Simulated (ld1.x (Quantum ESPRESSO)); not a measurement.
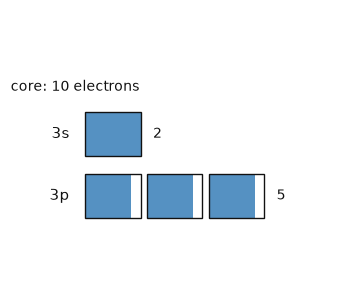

Figure 1. The valence shells of the reference configuration: a box for each of the 2l + 1 orbitals, shaded by the share of the shell that is filled, with the electron count at the right.

## Pseudopotential generation, with input and output: Cl

Chlorine (Cl, Z = 17), core [Ne], reference valence 3s2 3p5, valence charge 7. Computed at this level: TM potential, Wu–Cohen, non-relativistic, made with ld1.x (Quantum ESPRESSO) 7.5.

**The program's output**
```
     Program LD1 v.7.5
     --------------------------- All-electron run ----------------------------

     Cl

     atomic number is 17.00
     dft =WC   lsd =0 sic =0 latt =0  beta=0.20 tr2=1.0E-14
     Exchange-correlation= WC
                           (   1   4  11   4   0   0   0)
     mesh =1157 r(mesh) = 101.16842 a.u. xmin = -7.00 dx = 0.01250
     1 Ry =  13.60569312 eV

     n l     nl                  e(Ry)          e(Ha)          e(eV)
     1 0     1S 1( 2.00)      -201.3122      -100.6561     -2738.9927
     2 0     2S 1( 2.00)       -18.4221        -9.2110      -250.6453
     2 1     2P 1( 6.00)       -14.0797        -7.0398      -191.5638
     3 0     3S 1( 2.00)        -1.5044        -0.7522       -20.4691
     3 1     3P 1( 5.00)        -0.6309        -0.3154        -8.5836

     final scf error:  4.8E-15 reached in  26 iterations

     Etot =    -919.373649 Ry,    -459.686824 Ha,  -12508.715732 eV

     Ekin =     918.243646 Ry,     459.121823 Ha,   12493.341254 eV
     Encl =   -2188.206174 Ry,   -1094.103087 Ha,  -29772.061694 eV
     Eh   =     405.959253 Ry,     202.979626 Ha,    5523.357017 eV
     Exc  =     -55.370373 Ry,     -27.685187 Ha,    -753.352308 eV

     normalization and overlap integrals

     s(1S/1S) =  1.000000  <r> =   0.0915  <r2> =    0.0112  r(max) =   0.0603
     s(2S/2S) =  1.000000  <r> =   0.4469  <r2> =    0.2373  r(max) =   0.3649
     s(2P/2P) =  1.000000  <r> =   0.4078  <r2> =    0.2072  r(max) =   0.3025
     s(3S/3S) =  1.000000  <r> =   1.5419  <r2> =    2.7690  r(max) =   1.2895
     s(3P/3P) =  1.000000  <r> =   1.8406  <r2> =    4.0857  r(max) =   1.4252

     ------------------------ End of All-electron run ------------------------

     --------------------- Generating NC pseudopotential ---------------------

      Generating local pot.: lloc=0, matching radius rcloc =   1.1500

      Computing core charge for nlcc:

       r > 0.91 : true rho core
       r < 0.91 : rho core = a sin(br)/r    a=   3.56  b=   3.02

      Integrated core pseudo-charge :   1.32

      Wfc   3P  rcut= 0.992  Using Troullier-Martins method

      Wfc   3D  rcut= 1.242  Using Troullier-Martins method

     ------------------- End of pseudopotential generation -------------------

     --------------------------- All-electron run ----------------------------

     Cl

     atomic number is 17.00
     dft =WC   lsd =0 sic =0 latt =0  beta=0.20 tr2=1.0E-14
     Exchange-correlation= WC
                           (   1   4  11   4   0   0   0)
     mesh =1157 r(mesh) = 101.16842 a.u. xmin = -7.00 dx = 0.01250
     1 Ry =  13.60569312 eV

     n l     nl                  e(Ry)          e(Ha)          e(eV)
     1 0     1S 1( 2.00)      -201.3122      -100.6561     -2738.9927
     2 0     2S 1( 2.00)       -18.4221        -9.2110      -250.6453
     2 1     2P 1( 6.00)       -14.0797        -7.0398      -191.5638
     3 0     3S 1( 2.00)        -1.5044        -0.7522       -20.4691
     3 1     3P 1( 5.00)        -0.6309        -0.3154        -8.5836

     final scf error:  4.8E-15 reached in  26 iterations

     Etot =    -919.373649 Ry,    -459.686824 Ha,  -12508.715732 eV

     Ekin =     918.243646 Ry,     459.121823 Ha,   12493.341254 eV
     Encl =   -2188.206174 Ry,   -1094.103087 Ha,  -29772.061694 eV
     Eh   =     405.959253 Ry,     202.979626 Ha,    5523.357017 eV
     Exc  =     -55.370373 Ry,     -27.685187 Ha,    -753.352308 eV

     normalization and overlap integrals

     s(1S/1S) =  1.000000  <r> =   0.0915  <r2> =    0.0112  r(max) =   0.0603
     s(2S/2S) =  1.000000  <r> =   0.4469  <r2> =    0.2373  r(max) =   0.3649
     s(2P/2P) =  1.000000  <r> =   0.4078  <r2> =    0.2072  r(max) =   0.3025
     s(3S/3S) =  1.000000  <r> =   1.5419  <r2> =    2.7690  r(max) =   1.2895
     s(3P/3P) =  1.000000  <r> =   1.8406  <r2> =    4.0857  r(max) =   1.4252

     ------------------------ End of All-electron run ------------------------

     Computing logarithmic derivative in   1.34724
     Computing logarithmic derivative in   1.34724
     Computing the partial wave expansion
       no projector for channel:   0
     R is outside the sphere for l=    1 j= 0.00
     R is outside the sphere for l=    2 j= 0.00

     ---------------------- Testing the pseudopotential ----------------------

     Cl

     atomic number is 17.00   valence charge is  7.00
     dft =WC   lsd =0 sic =0 latt =0  beta=0.20 tr2=1.0E-14
     mesh =1157 r(mesh) = 101.16842 xmin = -7.00 dx = 0.01250

     n l     nl             e AE (Ry)        e PS (Ry)    De AE-PS (Ry)
     1 0     3S   1( 2.00)       -1.50445       -1.50445       -0.00000
     2 1     3P   1( 5.00)       -0.63088       -0.63088       -0.00000

     eps = 4.3E-15  iter =  8

     Etot =    -919.373649 Ry,    -459.686824 Ha,  -12508.715732 eV
     Etotps =   -31.527331 Ry,     -15.763666 Ha,    -428.951196 eV

     Ekin =      11.476955 Ry,       5.738477 Ha,     156.151921 eV
     Encl =     -58.316691 Ry,     -29.158345 Ha,    -793.438996 eV
     Ehrt =      25.299811 Ry,      12.649905 Ha,     344.221462 eV
     Ecxc =      -7.590393 Ry,      -3.795196 Ha,    -103.272551 eV
     (Ecc =      -1.601293 Ry,      -0.800646 Ha,     -21.786695 eV)
     Epseu=      -2.397014 Ry,      -1.198507 Ha,     -32.613032 eV

     ---------------------- End of pseudopotential test ----------------------
```

**Output of the test run (extracts)**
```
     ---------------------- Testing the pseudopotential ----------------------

     Cl

     atomic number is 17.00   valence charge is  7.00
     dft =WC   lsd =0 sic =0 latt =0  beta=0.20 tr2=1.0E-14
     mesh =1157 r(mesh) = 101.16842 xmin = -7.00 dx = 0.01250

     n l     nl             e AE (Ry)        e PS (Ry)    De AE-PS (Ry)
     1 0     3S   1( 2.00)       -1.50445       -1.50445       -0.00000
     2 1     3P   1( 5.00)       -0.63088       -0.63088       -0.00000

     eps = 8.4E-15  iter =  7

     Etot =    -919.373649 Ry,    -459.686824 Ha,  -12508.715731 eV
     Etotps =   -31.527331 Ry,     -15.763665 Ha,    -428.951186 eV

     Ekin =      11.476955 Ry,       5.738478 Ha,     156.151930 eV
     Encl =     -58.316690 Ry,     -29.158345 Ha,    -793.438994 eV
     Ehrt =      25.299811 Ry,      12.649905 Ha,     344.221461 eV
     Ecxc =      -7.590392 Ry,      -3.795196 Ha,    -103.272551 eV
     (Ecc =      -1.601293 Ry,      -0.800646 Ha,     -21.786695 eV)
     Epseu=      -2.397014 Ry,      -1.198507 Ha,     -32.613032 eV

     ---------------------- End of pseudopotential test ----------------------

     ---------------------- Testing the pseudopotential ----------------------

     Cl

     atomic number is 17.00   valence charge is  7.00
     dft =WC   lsd =0 sic =0 latt =0  beta=0.20 tr2=1.0E-14
     mesh =1157 r(mesh) = 101.16842 xmin = -7.00 dx = 0.01250

     n l     nl             e AE (Ry)        e PS (Ry)    De AE-PS (Ry)
     1 0     3S   1( 2.00)       -2.34191       -2.34082       -0.00109
     2 1     3P   1( 4.00)       -1.42721       -1.42636       -0.00086

     eps = 1.9E-15  iter =  9

     Etot =    -918.354424 Ry,    -459.177212 Ha,  -12494.848477 eV
     Etotps =   -30.508460 Ry,     -15.254230 Ha,    -415.088741 eV
     dEtot_ae =       1.019224 Ry
     dEtot_ps =       1.018871 Ry,   Delta E=       0.000353 Ry

     Ekin =      10.726441 Ry,       5.363220 Ha,     145.940661 eV
     Encl =     -51.937389 Ry,     -25.968694 Ha,    -706.644174 eV
     Ehrt =      19.841705 Ry,       9.920852 Ha,     269.960146 eV
     Ecxc =      -6.883498 Ry,      -3.441749 Ha,     -93.654758 eV
     (Ecc =      -1.601293 Ry,      -0.800646 Ha,     -21.786695 eV)
     Epseu=      -2.255719 Ry,      -1.127859 Ha,     -30.690617 eV

     ---------------------- End of pseudopotential test ----------------------

     ---------------------- Testing the pseudopotential ----------------------

     Cl

     atomic number is 17.00   valence charge is  7.00
     dft =WC   lsd =0 sic =0 latt =0  beta=0.20 tr2=1.0E-14
     mesh =1157 r(mesh) = 101.16842 xmin = -7.00 dx = 0.01250

     n l     nl             e AE (Ry)        e PS (Ry)    De AE-PS (Ry)
     1 0     3S   1( 2.00)       -3.28353       -3.28022       -0.00331
     2 1     3P   1( 3.00)       -2.32853       -2.32583       -0.00270

     eps = 2.9E-15  iter = 11

     Etot =    -916.484384 Ry,    -458.242192 Ha,  -12469.405279 eV
     Etotps =   -28.640113 Ry,     -14.320056 Ha,    -389.668584 eV
     dEtot_ae =       2.889265 Ry
     dEtot_ps =       2.887218 Ry,   Delta E=       0.002047 Ry

     Ekin =       9.513412 Ry,       4.756706 Ha,     129.436565 eV
     Encl =     -44.675815 Ry,     -22.337908 Ha,    -607.845435 eV
     Ehrt =      14.582125 Ry,       7.291063 Ha,     198.399924 eV
     Ecxc =      -6.072075 Ry,      -3.036038 Ha,     -82.614796 eV
     (Ecc =      -1.601293 Ry,      -0.800646 Ha,     -21.786695 eV)
     Epseu=      -1.987759 Ry,      -0.993880 Ha,     -27.044843 eV

     ---------------------- End of pseudopotential test ----------------------

     ---------------------- Testing the pseudopotential ----------------------

     Cl

     atomic number is 17.00   valence charge is  7.00
     dft =WC   lsd =0 sic =0 latt =0  beta=0.20 tr2=1.0E-14
     mesh =1157 r(mesh) = 101.16842 xmin = -7.00 dx = 0.01250

     n l     nl             e AE (Ry)        e PS (Ry)    De AE-PS (Ry)
     1 0     3S   1( 2.00)       -4.30917       -4.30258       -0.00659  !
     2 1     3P   1( 2.00)       -3.31637       -3.31093       -0.00544  !

     eps = 5.5E-16  iter =  9

     Etot =    -913.668545 Ry,    -456.834273 Ha,  -12431.093840 eV
     Etotps =   -25.828292 Ry,     -12.914146 Ha,    -351.411811 eV
     dEtot_ae =       5.705104 Ry
     dEtot_ps =       5.699039 Ry,   Delta E=       0.006065 Ry

     Ekin =       7.821093 Ry,       3.910546 Ha,     106.411390 eV
     Encl =     -36.729320 Ry,     -18.364660 Ha,    -499.727862 eV
     Ehrt =       9.829033 Ry,       4.914516 Ha,     133.730800 eV
     Ecxc =      -5.191725 Ry,      -2.595862 Ha,     -70.637012 eV
     (Ecc =      -1.601293 Ry,      -0.800646 Ha,     -21.786695 eV)
     Epseu=      -1.557372 Ry,      -0.778686 Ha,     -21.189128 eV

     ---------------------- End of pseudopotential test ----------------------

     ---------------------- Testing the pseudopotential ----------------------

     Cl

     atomic number is 17.00   valence charge is  7.00
     dft =WC   lsd =0 sic =0 latt =0  beta=0.20 tr2=1.0E-14
     mesh =1157 r(mesh) = 101.16842 xmin = -7.00 dx = 0.01250

     n l     nl             e AE (Ry)        e PS (Ry)    De AE-PS (Ry)
     1 0     3S   1( 1.00)       -2.38762       -2.38576       -0.00186
     2 1     3P   1( 5.00)       -1.46730       -1.46611       -0.00118

     eps = 5.2E-15  iter = 12

     Etot =    -917.436880 Ry,    -458.718440 Ha,  -12482.364654 eV
     Etotps =   -29.591374 Ry,     -14.795687 Ha,    -402.611149 eV
     dEtot_ae =       1.936768 Ry
     dEtot_ps =       1.935957 Ry,   Delta E=       0.000811 Ry

     Ekin =      11.950660 Ry,       5.975330 Ha,     162.597010 eV
     Encl =     -51.410545 Ry,     -25.705273 Ha,    -699.476099 eV
     Ehrt =      19.577720 Ry,       9.788860 Ha,     266.368454 eV
     Ecxc =      -6.813199 Ry,      -3.406600 Ha,     -92.698296 eV
     (Ecc =      -1.601293 Ry,      -0.800646 Ha,     -21.786695 eV)
     Epseu=      -2.896010 Ry,      -1.448005 Ha,     -39.402218 eV

     ---------------------- End of pseudopotential test ----------------------

     ---------------------- Testing the pseudopotential ----------------------

     Cl

     atomic number is 17.00   valence charge is  7.00
     dft =WC   lsd =0 sic =0 latt =0  beta=0.20 tr2=1.0E-14
     mesh =1157 r(mesh) = 101.16842 xmin = -7.00 dx = 0.01250

     n l     nl             e AE (Ry)        e PS (Ry)    De AE-PS (Ry)
     1 0     3S   1( 2.00)       -1.90839       -1.90797       -0.00042
     2 1     3P   1( 4.50)       -1.01432       -1.01400       -0.00031

     eps = 7.7E-15  iter =  8

     Etot =    -918.963665 Ry,    -459.481832 Ha,  -12503.137613 eV
     Etotps =   -31.117417 Ry,     -15.558709 Ha,    -423.374032 eV
     dEtot_ae =       0.409984 Ry
     dEtot_ps =       0.409913 Ry,   Delta E=       0.000071 Ry

     Ekin =      11.158778 Ry,       5.579389 Ha,     151.822916 eV
     Encl =     -55.253671 Ry,     -27.626835 Ha,    -751.764488 eV
     Ehrt =      22.570601 Ry,      11.285301 Ha,     307.088676 eV
     Ecxc =      -7.252819 Ry,      -3.626409 Ha,     -98.679629 eV
     (Ecc =      -1.601293 Ry,      -0.800646 Ha,     -21.786695 eV)
     Epseu=      -2.340308 Ry,      -1.170154 Ha,     -31.841507 eV

     ---------------------- End of pseudopotential test ----------------------

     ---------------------- Testing the pseudopotential ----------------------

     Cl

     atomic number is 17.00   valence charge is  7.00
     dft =WC   lsd =0 sic =0 latt =0  beta=0.20 tr2=1.0E-14
     mesh =1157 r(mesh) = 101.16842 xmin = -7.00 dx = 0.01250

     n l     nl             e AE (Ry)        e PS (Ry)    De AE-PS (Ry)
     1 0     3S   1( 1.00)       -1.55158       -1.55100       -0.00058
     2 1     3P   1( 6.00)       -0.67015       -0.66996       -0.00019

     eps = 6.8E-15  iter =  7

     Etot =    -918.496088 Ry,    -459.248044 Ha,  -12496.775909 eV
     Etotps =   -30.649967 Ry,     -15.324984 Ha,    -417.014051 eV
     dEtot_ae =       0.877561 Ry
     dEtot_ps =       0.877363 Ry,   Delta E=       0.000197 Ry

     Ekin =      12.623682 Ry,       6.311841 Ha,     171.753945 eV
     Encl =     -57.768394 Ry,     -28.884197 Ha,    -785.979041 eV
     Ehrt =      24.997030 Ry,      12.498515 Ha,     340.101922 eV
     Ecxc =      -7.518853 Ry,      -3.759426 Ha,    -102.299205 eV
     (Ecc =      -1.601293 Ry,      -0.800646 Ha,     -21.786695 eV)
     Epseu=      -2.983433 Ry,      -1.491716 Ha,     -40.591672 eV

     ---------------------- End of pseudopotential test ----------------------

     ---------------------- Testing the pseudopotential ----------------------

     Cl

     atomic number is 17.00   valence charge is  7.00
     dft =WC   lsd =0 sic =0 latt =0  beta=0.20 tr2=1.0E-14
     mesh =1157 r(mesh) = 101.16842 xmin = -7.00 dx = 0.01250

     n l     nl             e AE (Ry)        e PS (Ry)    De AE-PS (Ry)
     1 0     3S   1( 2.00)       -1.27866       -1.27880        0.00014
     2 1     3P   1( 5.30)       -0.41709       -0.41718        0.00010

     eps = 8.6E-15  iter =  8

     Etot =    -919.530513 Ry,    -459.765257 Ha,  -12510.849982 eV
     Etotps =   -31.684213 Ry,     -15.842107 Ha,    -431.085680 eV
     dEtot_ae =      -0.156865 Ry
     dEtot_ps =      -0.156882 Ry,   Delta E=       0.000018 Ry

     Ekin =      11.613412 Ry,       5.806706 Ha,     158.008521 eV
     Encl =     -60.012672 Ry,     -30.006336 Ha,    -816.514000 eV
     Ehrt =      26.908447 Ry,      13.454224 Ha,     366.108074 eV
     Ecxc =      -7.774372 Ry,      -3.887186 Ha,    -105.775715 eV
     (Ecc =      -1.601293 Ry,      -0.800646 Ha,     -21.786695 eV)
     Epseu=      -2.419029 Ry,      -1.209514 Ha,     -32.912560 eV

     ---------------------- End of pseudopotential test ----------------------
```

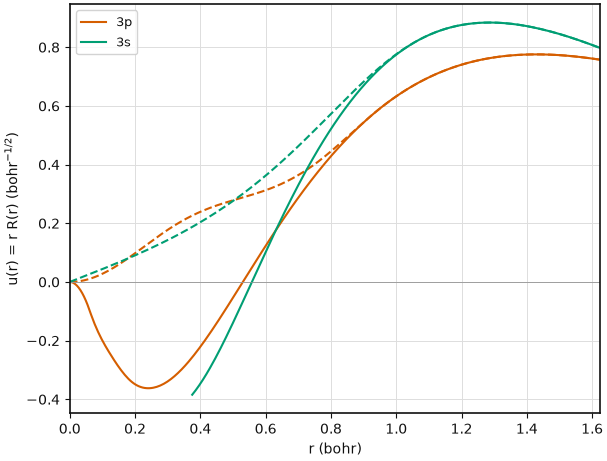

Figure 2. Partial waves u(r) = r R(r), all-electron (solid) and pseudo (dashed). The innermost oscillations of some all-electron curves aren't drawn. Reference configuration 3s2 3p5.

- Matching radii: 3p at 1.00 bohr; 3s at 1.15 bohr. The curves merge smoothly, so the plot gives these only roughly.
- Nodes of the pseudo-waves: 3p has no node; 3s has no node.

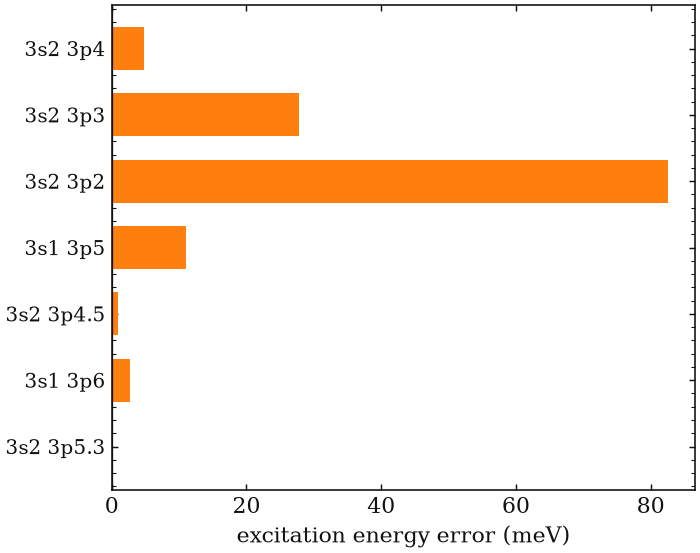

Figure 3. Errors, all-electron minus pseudo, of the energies of valence configurations relative to the unpolarised reference 3s2 3p5.

- Worst configuration: 3s2 3p2 (charge +3): the error is +83 meV on an all-electron energy of +77.62 eV relative to the reference, or 0.11 %.
- Configurations within 10 meV and within 50 meV: 4 and 6 of 7.

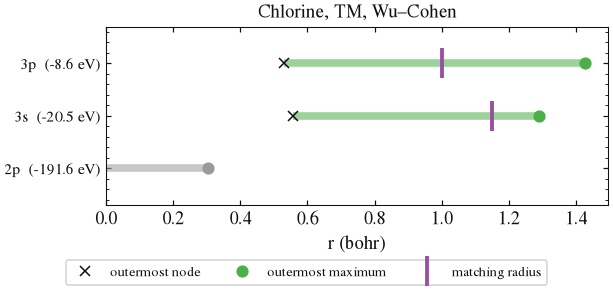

Figure 4. Outer shells of the all-electron reference atom: each bar runs from the outermost node (or the nucleus) to the outermost maximum of u(r); the tick is the radius chosen for the pseudo-wave. Shells without a tick have no pseudo-wave of their own. Levels, nodes and maxima are from ld1.x, non-relativistic.

- Radii against the shells: 3s: 1.15 bohr, between node and maximum; 3p: 1.00 bohr, between node and maximum.

**Input**
```
 &input
   title='Cl', zed=17., rel=0, dft='WC', iswitch=3,
   config='[Ne] 3s2 3p5 3d-2',
   nld=3, rlderiv=1.35, eminld=-4.0, emaxld=5.0, deld=0.02
 /
 &inputp
   pseudotype=2, tm=.true., lloc=0,
   nlcc=.true., rcore=0.90,
   file_pseudopw='Cl.UPF', file_wfcaegen='ae.wfc', file_wfcncgen='nc.wfc', file_beta='beta', file_chi='chi'
 /
3
3P  2  1   5.00   0.00  1.00  1.00  0.0
3D  3  2  -2.00   1.63  1.25  1.25  0.0
3S  1  0   2.00   0.00  1.15  1.15  0.0
 &test
   configts(1)='3s2 3p5'
 /
```

**Input of the test run**
```
 &input
   title='Cl', zed=17., rel=0, dft='WC', iswitch=2,
   config='[Ne] 3s2 3p5 3d-2'
 /
 &test
   file_pseudo='Cl.UPF', nconf=8,
   configts(1)='3s2 3p5',
   configts(2)='3s2 3p4',
   configts(3)='3s2 3p3',
   configts(4)='3s2 3p2',
   configts(5)='3s1 3p5',
   configts(6)='3s2 3p4.5',
   configts(7)='3s1 3p6',
   configts(8)='3s2 3p5.3'
 /
```

Launched with:
```bash
ld1.x < Cl.in > Cl.out
```

**Key numbers**

- outcome: generated
- cutoffs needed: 120 Ry and 200 Ry (the cutoffs, on a coarse ladder, from which the occupation-weighted sum of valence levels, in a spherical-Bessel basis at the reference potential, stays within 10 and 1 mRy of its value at 400 Ry); ghost states and empty shells don't enter this sum
- ghost test: no ghost state below the valence levels in the p, d, s, f channels (spherical-Bessel basis up to 400 Ry, 20 bohr box)
- largest excitation error: +83 meV (all-electron minus pseudo) for 3s2 3p2, out of 7 test configurations
- range over which the phases arctan(r u′/u) at the test radius agree within 0.05 rad (a looser test near the poles than one of phase shifts): s: over the whole range computed; p: over the whole range computed; d: over the whole range computed
- hardware: 1 CPU thread, shared host
- wall time: 0.85 s
